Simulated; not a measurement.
# Sn5Ge9C6: random occupations of a lattice

Aim: for Sn5Ge9C6, place the elements on a lattice in several ways and compare the relaxed cells.

Method: DFT PBE, scalar-relativistic, plane waves, PAW.

1 further run of the same task is left out (it didn't finish). Runs told in other sessions of the task aren't counted.

## 1. The starting structure

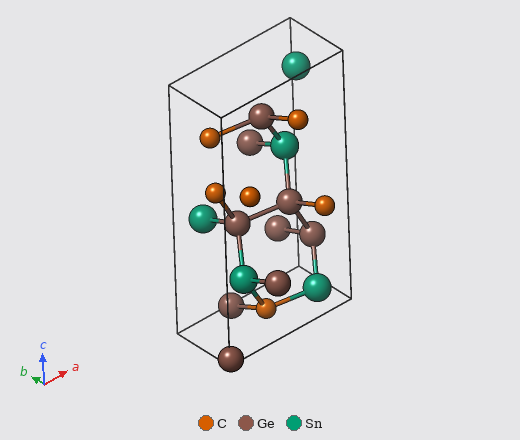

Start, viewed slightly off an axis; carbon orange, germanium brown, tin teal. Each atom of the cell is drawn once.

The sites of an ideal diamond lattice, at a guessed lattice constant, take 9 Ge, 6 C, 5 Sn (sublattices apart by semicolons), with a shake of 0.02 Å. Warren-Cowley parameters of the first shell (negative: unlike neighbours preferred): C-Ge -0.02, C-Sn -0.50, Ge-Sn -0.22. In a cell this small the draw can fall short of the order aimed at.

As a file:

```
C Ge Sn
1.0
     2.67918    2.67918    5.35836
    -2.67918   -2.67918    5.35836
     8.03755   -5.35836    2.67918
C Ge Sn
6 9 5
Cartesian
  5.3512 -2.6826 2.6940
  5.3469 -5.3473 5.3412
  5.3936 -5.3317 10.7275
  5.3511 -0.0081 5.3969
  0.0259 0.0023 5.3910
  4.0387 -4.0106 3.9873
  2.6876 2.6662 5.3629
  2.6455 0.0090 2.6985
  2.6670 -2.6866 5.3517
  2.6129 0.0316 8.0465
  4.0320 -4.0191 9.3842
  6.6765 -4.0354 6.7023
  6.7045 -6.6783 9.3752
  1.3622 -1.3390 9.3663
  4.0411 -1.3657 6.6715
  5.3811 -2.7006 8.0856
  6.6996 -4.0428 12.0490
  1.3751 -4.0288 6.6859
  1.3454 1.3133 6.6935
  1.3403 -1.3050 4.0142
```

## 2. Relaxation without symmetry, coarse mesh

A cheap relaxation: coarse mesh, no symmetry, loose thresholds.

input.yaml

```yaml
crystal:
  lattice:
    - [2.67918238, 2.67918238, 5.35836476]
    - [-2.67918238, -2.67918238, 5.35836476]
    - [8.03754714, -5.35836476, 2.67918238]
  atoms:
    - { symbol: C, position: [0.2005355039, 0.0023696713, 0.5997152621] }
    - { symbol: C, position: [0.0992100196, 0.4984332066, 0.7983208428] }
    - { symbol: C, position: [0.6064645944, 0.9952302011, 0.8006404245] }
    - { symbol: C, position: [0.802138391, 0.0050258464, 0.4000605822] }
    - { symbol: C, position: [0.5047899816, 0.5004087724, 0.0017673444] }
    - { symbol: C, position: [0.0742509062, 0.3694309054, 0.6008773961] }
    - { symbol: Ge, position: [0.9991915852, 0.0008465401, 0.00159901] }
    - { symbol: Ge, position: [0.4010929425, 0.0041010642, 0.1968070573] }
    - { symbol: Ge, position: [0.2977253417, 0.5012133605, 0.3996489058] }
    - { symbol: Ge, position: [0.9012424995, 0.5040720272, 0.1926972395] }
    - { symbol: Ge, position: [0.576359177, 0.8744489114, 0.6010119709] }
    - { symbol: Ge, position: [0.4720369347, 0.3789534011, 0.7996359069] }
    - { symbol: Ge, position: [0.3777484763, 0.8723730534, 0.9990198064] }
    - { symbol: Ge, position: [0.7753275178, 0.8718261952, 0.2016471488] }
    - { symbol: Ge, position: [0.6703769799, 0.3728802304, 0.4036123603] }
    - { symbol: Sn, position: [0.7029633445, 0.5043634197, 0.6032994094] }
    - { symbol: Sn, position: [0.97127495, 0.8764070737, 0.8019172811] }
    - { symbol: Sn, position: [0.174547512, 0.8714952399, 0.4033974307] }
    - { symbol: Sn, position: [0.8714672313, 0.3765060454, 0.002396136] }
    - { symbol: Sn, position: [0.279132473, 0.3712743943, 0.1974685919] }
  symmetry: { detect: false }
basis:
  ecutwfc: 420
kpoints:
  mp_grid: { grid: [2, 2, 2], shift: [0.5, 0.5, 0.5] }
hamiltonian:
  xc: pbe
scf:
  occupations: { method: gaussian, width: 0.1 }
  lower_state_search: "off"
output:
  forces: true
  stress: true
  eigenvalues: true
relax:
  adjacent_minimum: "off"
  f_tol: 0.04
  max_steps: 50
  cell: { stress_tol: 0.3 }
```

Run with:

```bash
dft run input.yaml --threads 4 --pin off --max-ram 9216MiB --backend cpu --events-out ev --progress --plain --runs-dir out
```

Output, shortened:

```text
Warning: RAYON_NUM_THREADS=4 ignored (pool sized by the plan → 4); use --threads N
[...]
Pseudopotentials: kind: paw
Pseudopotential: C, paw, valence charge 4, recommended cutoff 420 eV (normal), C.paw
Pseudopotential: Ge, paw, valence charge 14, recommended cutoff 420 eV (normal), Ge.paw
Pseudopotential: Sn, paw, valence charge 14, recommended cutoff 420 eV (normal), Sn.paw
Functional definition: PBE
[...]
Crystal: 20 atoms, lattice volume = 384.624 Å³
Basis set: ecut = 420 eV, 7495 PW (Γ), exchange–correlation on 90×90×144 points (8 copies of the dense FFT grid, shifted against one another)
Bands: 132, of which v1, the nominal top of the filled ones, is band 110 counted from 1 (109 counted from 0)
[...]
relax step   8: F+E_penalty+E_count = -70269.10974437 eV  Δ(F+E_penalty+E_count) = -7.583e-3 eV  max|allowed force component| = 6.296e-2 eV/Å  Δτ_max = 0.0507 Å  P = -0.057 GPa  Ω = 372.756 Å³  energy of the carried Pulay correction = +8.864e-3 eV  (6 SCF iters, dr2 threshold 5.44e-7 eV, accepted)
[...]
relax step   9: F+E_penalty+E_count = -70269.11115409 eV  Δ(F+E_penalty+E_count) = -1.410e-3 eV  max|allowed force component| = 3.932e-2 eV/Å  Δτ_max = 0.0134 Å  P = -0.004 GPa  Ω = 372.488 Å³  energy of the carried Pulay correction = +9.067e-3 eV  (6 SCF iters, dr2 threshold 2.48e-7 eV, accepted)
[...]
SCF iter   6: F=-70269.105642 eV  HF=-70269.105642 eV  |F-HF|=8.73e-11  |Δ(HF+E_count)|=   4.50e-9  Δρ=1.56e-7  dr2=1.41e-10  ethr=1.00e-12  ⟨swp⟩=2.0  Hψ=1423  notcnv=0
[...]
```

## 3. The log goes on: elements placed on the diamond lattice with unlike neighbours

Output, continued:

```text
relax step  10: F+E_penalty+E_count = -70269.10564212 eV  Δ(F+E_penalty+E_count) = +5.512e-3 eV  max|allowed force component| = 3.942e-2 eV/Å  Δτ_max = 0.0000 Å  P = -0.023 GPa  Ω = 372.488 Å³  stress off target by 7.92e-2 GPa  SCF on the basis re-selected at this cell (its energy is not comparable with the rows above)  (6 SCF iters)
basis re-selected at this cell: Δ(F+E_penalty+E_count) = +5.512e-3 eV, ΔP = -0.019 GPa vs the last step (what re-selecting the basis moved, of the pressure what is left beyond the Pulay correction that the steps carried, after the strain that the cell walked since its last selection, with what the two solves' SCF thresholds leave and, on support functions, any second-order correction that the steps lacked; it is no measure of the basis error at this ecutwfc). This SCF's stress stands 7.92e-2 GPa from its target on what of the cell is left free (relax.cell.stress_tol is 3.00e-1 GPa) and its largest allowed force component is 3.94e-2 eV/Å (relax.f_tol is 4.00e-2 eV/Å): within both
SCF converged after 6 iterations
Free energy (F): -70269.105642 eV
Harris-Foulkes:  -70269.105642 eV  (|F-HF|=8.73e-11)
Internal energy: -70269.103954 eV  (E = F + TS)
E sigma→0 (E₀):  -70269.104798 eV
Entropy (-TS):   -0.001688 eV (-0.084 meV/atom)
Fermi energy:    9.771765 eV
--- Per-component energies (eV) ---
  E_band       = -1603.578045
  E_kinetic    = 2450.803969
  E_local      = -26629.762376  (includes V_loc(G=0)·N_el)
  E_nonlocal   = 3769.832635
  E_hartree    = 12430.801255
  E_xc         = -2871.756608
  E_vxc        = -1408.006517  (∫ρ·V_xc dr)
  E_paw        = -39464.971250  (= ΣΔE_a)
  E_vpaw       = -4648.051985  (= ΣTr[D̂ρ^β])
  E_aug_tail   = 0.002892  (compensation charges beyond the density's cutoff)
  E_ewald      = -19954.054472
  E_smearing   = -0.001688  (= −TS)
  E_closure    = 0.000000  (closes the sum)
  Σ components = -70269.105642   (vs F -70269.105642, Δ=0.00e0)
--- Forces (eV/Å), atoms counted from 1 ---
  atom   1  C      0.00157014    -0.01325765     0.00814557
  atom   2  C      0.01469717     0.00068891     0.00400953
  atom   3  C     -0.00459704    -0.00079049    -0.00756542
  atom   4  C      0.00134159     0.00935635     0.00274095
  atom   5  C     -0.00597762     0.00826099    -0.01156832
  atom   6  C     -0.01328697     0.02501329     0.00188130
  atom   7  Ge    -0.00598340     0.01335175    -0.00691584
  atom   8  Ge    -0.03106292     0.01079401    -0.00823120
  atom   9  Ge    -0.03060863     0.00189723    -0.02381780
  atom  10  Ge    -0.00150981    -0.00280139     0.00680040
  atom  11  Ge    -0.00313620    -0.01168771     0.00311576
  atom  12  Ge    -0.00460157    -0.01312252     0.00391259
  atom  13  Ge     0.01554697    -0.01228581    -0.00174572
  atom  14  Ge     0.00643726    -0.00763482     0.02747705
  atom  15  Ge    -0.00114329     0.00469970    -0.00756624
  atom  16  Sn     0.00174016     0.02589494     0.00360935
  atom  17  Sn     0.00917383    -0.00239541    -0.00696474
  atom  18  Sn     0.01155044    -0.00402052    -0.00832879
  atom  19  Sn     0.00043415    -0.01166507    -0.01023247
  atom  20  Sn     0.03941692    -0.02029690     0.03124274
  max |Σ_I F_I| component: 1.31e-6 eV/Å
--- Stress (GPa, compression-positive) ---
        0.010179      -0.010846       0.035597
       -0.010846      -0.030586      -0.032729
        0.035597      -0.032729      -0.048020
  P = ⅓ Tr σ = -0.0228 GPa (-0.228 kbar)
--- Band table (eV) ---
  k-point 0: bands = ["-15.0894", "-15.0891", "-15.0843", "-15.0780", "-15.0656", "-15.0485", "-15.0252", "-15.0199", "-15.0113", "-15.0101", "-14.9149", "-14.9076", "-14.9034", "-14.8969", "-14.8904", "-14.8820", "-14.8748", "-14.8606", "-14.8549", "-14.8530", "-14.8471", "-14.8413", "-14.8317", "-14.8299", "-14.8249", "-14.7659", "-14.7265", "-14.6986", "-14.6823", "-14.6586", "-14.6162", "-14.5984", "-14.5963", "-14.5930", "-14.5809", "-14.5778", "-14.5708", "-14.5610", "-14.5550", "-14.5340", "-14.5005", "-14.4828", "-14.4744", "-14.4612", "-14.4264", "-11.9467", "-11.9239", "-11.9016", "-11.8791", "-11.8729", "-11.8698", "-11.8593", "-11.8490", "-11.8397", "-11.8172", "-11.7611", "-11.7546", "-11.7465", "-11.7149", "-11.6910", "-11.6169", "-11.5900", "-11.5832", "-11.5672", "-11.5384", "-11.4866", "-11.4516", "-11.4420", "-11.4398", "-11.4092", "-5.3426", "-3.3973", "-2.9251", "-2.1859", "-1.9738", "-1.0376", "-0.4992", "-0.1109", "0.3999", "0.8236", "1.1566", "1.6885", "2.0526", "2.3763", "2.4766", "2.8692", "2.9557", "3.3022", "3.9503", "4.6433", "5.1783", "5.3498", "5.6502", "5.8911", "6.1043", "6.3032", "6.6360", "6.7911", "6.9642", "7.1311", "7.3849", "7.4790", "7.8993", "8.0394", "8.1386", "8.5345", "8.8000", "9.0469", "9.3569", "9.5655", "9.9726", "10.5522", "10.8294", "11.0821", "11.3205", "11.5605", "11.6850", "11.8743", "11.9509", "12.2773", "12.3815", "12.6947", "13.1035", "13.3685", "13.5482", "13.7275", "14.0030", "14.0924", "14.2292", "14.4067", "14.5054", "14.7276"]
  k-point 1: bands = ["-15.0895", "-15.0891", "-15.0842", "-15.0780", "-15.0656", "-15.0486", "-15.0250", "-15.0199", "-15.0113", "-15.0101", "-14.9149", "-14.9076", "-14.9034", "-14.8969", "-14.8904", "-14.8820", "-14.8748", "-14.8606", "-14.8549", "-14.8530", "-14.8471", "-14.8413", "-14.8317", "-14.8299", "-14.8249", "-14.7659", "-14.7265", "-14.6986", "-14.6823", "-14.6586", "-14.6162", "-14.5984", "-14.5963", "-14.5930", "-14.5809", "-14.5778", "-14.5708", "-14.5610", "-14.5550", "-14.5340", "-14.5005", "-14.4828", "-14.4744", "-14.4612", "-14.4264", "-11.9467", "-11.9239", "-11.9017", "-11.8792", "-11.8729", "-11.8697", "-11.8594", "-11.8491", "-11.8397", "-11.8171", "-11.7612", "-11.7546", "-11.7465", "-11.7149", "-11.6910", "-11.6169", "-11.5900", "-11.5832", "-11.5672", "-11.5384", "-11.4866", "-11.4516", "-11.4420", "-11.4398", "-11.4091", "-5.3400", "-3.2992", "-3.1275", "-2.1466", "-1.9056", "-1.0261", "-0.3368", "-0.0264", "0.3225", "0.5047", "1.4102", "1.7232", "1.9368", "2.1954", "2.4078", "2.6596", "2.9252", "3.4019", "4.2844", "4.9439", "5.1574", "5.3722", "5.6328", "5.8474", "6.1598", "6.2848", "6.5605", "6.7217", "6.9164", "7.0742", "7.3952", "7.5435", "7.8471", "8.0101", "8.1749", "8.5099", "8.8474", "9.0579", "9.3975", "9.5958", "9.9496", "10.5740", "10.7914", "10.9801", "11.2029", "11.3418", "11.6278", "11.8191", "12.0742", "12.2601", "12.3565", "12.7932", "13.1700", "13.2897", "13.4909", "13.6588", "13.9949", "14.0226", "14.2967", "14.3739", "14.6394", "14.7657"]
  k-point 2: bands = ["-15.0895", "-15.0891", "-15.0843", "-15.0780", "-15.0656", "-15.0485", "-15.0252", "-15.0199", "-15.0113", "-15.0101", "-14.9149", "-14.9076", "-14.9035", "-14.8972", "-14.8903", "-14.8820", "-14.8748", "-14.8606", "-14.8548", "-14.8530", "-14.8470", "-14.8413", "-14.8314", "-14.8300", "-14.8250", "-14.7658", "-14.7264", "-14.6986", "-14.6823", "-14.6584", "-14.6162", "-14.5985", "-14.5963", "-14.5928", "-14.5809", "-14.5779", "-14.5704", "-14.5615", "-14.5549", "-14.5337", "-14.5006", "-14.4828", "-14.4741", "-14.4612", "-14.4267", "-11.9467", "-11.9239", "-11.9017", "-11.8792", "-11.8729", "-11.8698", "-11.8594", "-11.8490", "-11.8397", "-11.8172", "-11.7608", "-11.7546", "-11.7469", "-11.7149", "-11.6910", "-11.6170", "-11.5900", "-11.5831", "-11.5672", "-11.5384", "-11.4866", "-11.4516", "-11.4420", "-11.4397", "-11.4092", "-5.3139", "-3.4263", "-2.9085", "-2.2908", "-1.8440", "-1.1146", "-0.7185", "-0.3438", "0.3442", "0.9350", "1.2160", "1.6770", "2.0829", "2.6400", "2.8763", "3.3478", "3.5410", "3.6220", "4.0802", "4.5612", "5.0466", "5.1766", "5.5721", "5.6899", "5.8592", "5.9703", "6.1393", "6.2921", "6.5193", "6.9758", "7.2411", "7.3838", "7.5564", "7.8069", "8.0238", "8.1211", "8.5462", "8.8170", "9.2050", "9.4074", "10.8107", "10.9658", "11.4105", "11.4485", "11.6787", "11.9117", "12.1806", "12.2683", "12.4067", "12.5762", "12.7528", "12.9195", "13.2144", "13.4938", "13.7573", "13.9226", "14.0898", "14.1335", "14.3904", "14.5038", "14.5796", "14.8386"]
  k-point 3: bands = ["-15.0895", "-15.0891", "-15.0843", "-15.0780", "-15.0656", "-15.0486", "-15.0250", "-15.0199", "-15.0113", "-15.0101", "-14.9149", "-14.9076", "-14.9035", "-14.8972", "-14.8903", "-14.8820", "-14.8748", "-14.8606", "-14.8548", "-14.8530", "-14.8470", "-14.8413", "-14.8314", "-14.8300", "-14.8250", "-14.7658", "-14.7264", "-14.6986", "-14.6823", "-14.6584", "-14.6162", "-14.5985", "-14.5963", "-14.5928", "-14.5808", "-14.5779", "-14.5704", "-14.5615", "-14.5549", "-14.5337", "-14.5006", "-14.4828", "-14.4741", "-14.4612", "-14.4267", "-11.9467", "-11.9239", "-11.9017", "-11.8793", "-11.8729", "-11.8698", "-11.8594", "-11.8490", "-11.8397", "-11.8171", "-11.7608", "-11.7546", "-11.7469", "-11.7149", "-11.6910", "-11.6169", "-11.5900", "-11.5831", "-11.5671", "-11.5384", "-11.4866", "-11.4516", "-11.4420", "-11.4397", "-11.4091", "-5.3119", "-3.3919", "-2.9992", "-2.2726", "-1.8518", "-1.0813", "-0.5885", "-0.3390", "0.3594", "0.6395", "1.5203", "1.8096", "2.1979", "2.3409", "2.5383", "2.9437", "3.4589", "3.8159", "4.5403", "4.8148", "5.0459", "5.2931", "5.4993", "5.6339", "5.8106", "5.9503", "6.1811", "6.3530", "6.5394", "6.8472", "7.2777", "7.4371", "7.5954", "7.6892", "8.0856", "8.3431", "8.5591", "8.6264", "9.0383", "9.4884", "10.6141", "10.8249", "11.1816", "11.3679", "11.7660", "11.8934", "12.1774", "12.3857", "12.5433", "12.6676", "12.8987", "13.0266", "13.1688", "13.4374", "13.5674", "13.8022", "14.0774", "14.1381", "14.2625", "14.4152", "14.6926", "14.8654"]
--- Relaxed structure (9 steps of the walk, 9 accepted, 1 SCFs on fresh bases) ---
  F+E_penalty+E_count = -70269.10564212 eV   max|allowed force component| = 3.942e-2 eV/Å   (the final SCF, on the basis selected at the relaxed cell)
  cell:  # Å, volume = 372.4879 Å³
    - [2.7220361813019682, 2.727490088626147, 5.125404928521466]
    - [-2.718861485558122, -2.667915310250881, 5.0940301914619095]
    - [8.116984507824423, -5.335356037881536, 2.527452412616095]
  atoms:
    - { symbol: C, position: [0.19275937796157655, 0.08557597444033499, 0.6164152379110956] }
    - { symbol: C, position: [0.12696558035971606, 0.44731077476334274, 0.7608627198466668] }
    - { symbol: C, position: [0.5813408230862904, 1.0072984109587868, 0.7911807708188772] }
    - { symbol: C, position: [0.7616004036207109, 0.012546112742758075, 0.4282027026157806] }
    - { symbol: C, position: [0.49673242300252185, 0.5096890648594713, -0.04151348298091207] }
    - { symbol: C, position: [0.11595102474605185, 0.33485341239595934, 0.6374607681491943] }
    - { symbol: Ge, position: [0.9941634236831722, -0.02781565659362767, 0.014863436776280355] }
    - { symbol: Ge, position: [0.42379704673263774, -0.02347365473743182, 0.182796574912923] }
    - { symbol: Ge, position: [0.2714815822465695, 0.49372707463828325, 0.4533837281634769] }
    - { symbol: Ge, position: [0.8949240184038306, 0.4925825740034235, 0.1922435405214176] }
    - { symbol: Ge, position: [0.5382997210753518, 0.9333136108198818, 0.6090846477251013] }
    - { symbol: Ge, position: [0.4504670573620554, 0.3485143655843094, 0.8048792371982703] }
    - { symbol: Ge, position: [0.4144339180305538, 0.8430726682091234, 0.9556981033308781] }
    - { symbol: Ge, position: [0.7693503574739493, 0.874877214070199, 0.25320052686338923] }
    - { symbol: Ge, position: [0.6876814773772241, 0.3354264152019214, 0.40093590774421894] }
    - { symbol: Sn, position: [0.75288995537051, 0.4961361650668536, 0.6068836036053193] }
    - { symbol: Sn, position: [0.9746974790872767, 0.8569752895813739, 0.7725154664086761] }
    - { symbol: Sn, position: [0.12734038643663603, 0.9364724733426892, 0.4353877871643442] }
    - { symbol: Sn, position: [0.8621664200777638, 0.3900799937052148, -0.04515717763077818] }
    - { symbol: Sn, position: [0.32083388596559903, 0.4044972766471338, 0.1762160079557798] }
```

It took 73 s on 4 threads of Intel Xeon Platinum 8259CL at 2.50GHz (Skylake/Cascade Lake), shared host; peak memory 1.3 GiB.

Step by step:

```tsv
step	energy from step 1 (eV/cell)	largest force component (eV/Å)	pressure (GPa)	volume (Å³)
1	0.0000	6.4350	7.36	384.62
2	-7.5802	2.4921	-0.03	389.74
3	-10.3537	1.4789	-2.77	389.52
4	-12.0556	1.3510	-1.05	375.55
5	-12.6127	1.1129	1.08	369.35
6	-12.7783	0.3230	-0.14	373.08
7	-12.8044	0.0933	-0.02	372.83
8	-12.8120	0.0630	-0.06	372.76
9	-12.8134	0.0393	0.00	372.49
10	-12.8079	0.0394	-0.02	372.49
```

Step 1 is the start. Step 10 repeats the geometry before on a plane-wave basis chosen anew for that cell, so the energy can jump there without any move; the table keeps such jumps.

| input's cell | before | after | change |
| --- | --- | --- | --- |
| a (Å) | 6.563 | 6.412 | -2.3 % |
| b (Å) | 6.563 | 6.361 | -3.1 % |
| c (Å) | 10.025 | 10.037 | +0.1 % |
| α (°) | 83.74 | 85.47 | +1.74° |
| β (°) | 70.89 | 71.43 | +0.54° |
| γ (°) | 70.53 | 73.72 | +3.20° |
| volume (Å³/atom) | 19.23 | 18.62 | -3.2 % |

The atom that moved most is C1, by 0.55 Å, apart from the change of the cell.

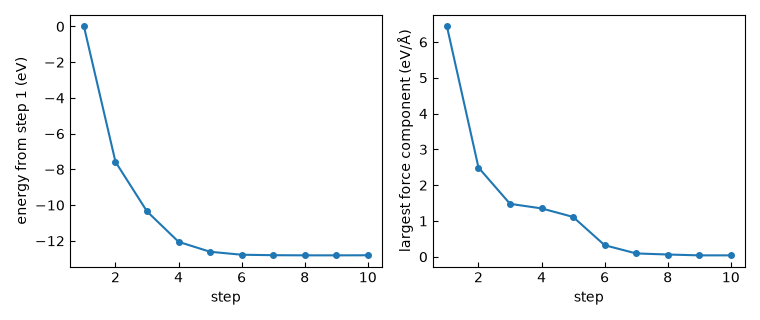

How energy and force went from step to step.

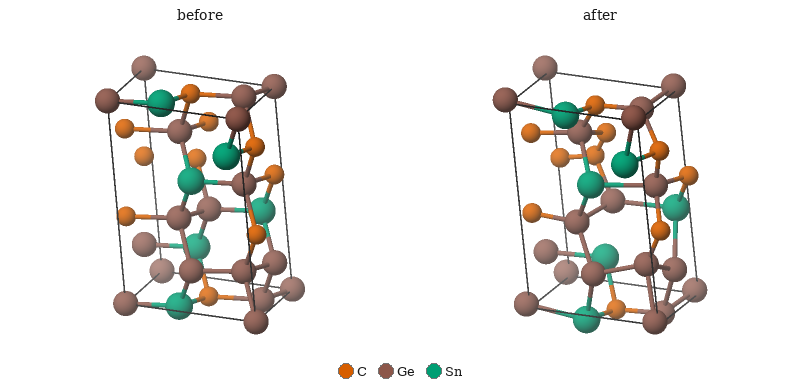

Before and after, at one scale, seen slightly off an axis. One cell is drawn; atoms on the faces stand again on the opposite ones.

(Continued in part 2 of 4.)
